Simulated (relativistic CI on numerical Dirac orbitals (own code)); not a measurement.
## Relativistic CI calculation, with input and output: Ni⁴⁺

System: Ni⁴⁺.
Method: charge-transfer multiplet model of a cubic metal-ligand cluster with up to 3 ligand holes, Slater and spin-orbit integrals from Dirac-Coulomb-Breit ions, Slater integrals scaled by 0.8 (relativistic CI on numerical Dirac orbitals, in-house).

**The input**
```
cluster ion=Ni4+ d6 ligand_holes=3 slater_scale=0.8
Delta=-1.8 Udd=7.8 Upd=10 tenDq=-0.35 tenDqL=0 Veg=0.78 Vt2g=-1.32 red=0.9
spectrum xps 2p T=300 lorentz=0.6 gauss=0.8
```

The run was one of a batch that the task file lists, launched with:
```bash
python <driver script> task.json out
```

The program writes its results to a structured record and prints no log; tables and figures of this report are taken from that record.

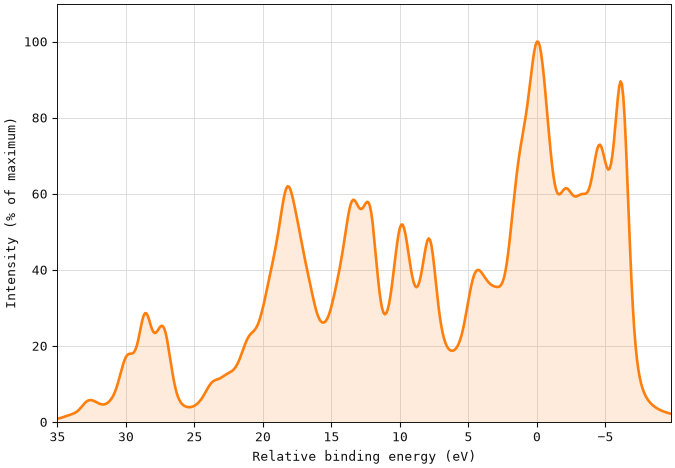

**Figure 1.** 2p photoemission of nominal Ni⁴⁺ (d⁶) with U_dd = 7.8, U_pd = 10, 10Dq = −0.35 (ligand 0), V(eg) = 0.78, V(t2g) = −1.32 eV, final-state hopping scaled by 0.9. Charge-transfer multiplet model of a cubic metal–ligand cluster, up to 3 ligand holes (L), atomic integrals computed for Dirac–Coulomb–Breit ions and scaled by 0.8, 300 K, Voigt broadening (Lorentzian 0.6 eV, Gaussian 0.8 eV). Energies are counted from the highest peak in the lower part of the range. Δ = −1.8 eV, below U_dd, on the charge-transfer side of the Zaanen–Sawatzky–Allen scheme. The ground state is 40 % d⁶, 56 % d⁷L and 4 % d⁸L², with 6.65 d electrons and S = 1.99. The main maxima lie at −6.1 eV (90), −4.6 eV (73), −2.1 eV (61), 0.0 eV (100), 4.3 eV (40), 7.9 eV (48), 9.9 eV (52), 12.4 eV (58), 13.4 eV (58), 18.2 eV (62), 27.4 eV (25) and 28.6 eV (29), heights in % of the largest. The features below about 16 eV belong to the 2p₃/₂ hole, those above mostly to the 2p₁/₂ hole.

**Results in brief**

- outcome: converged
- hardware: 1 CPU thread, shared host
- CPU time: 15 s
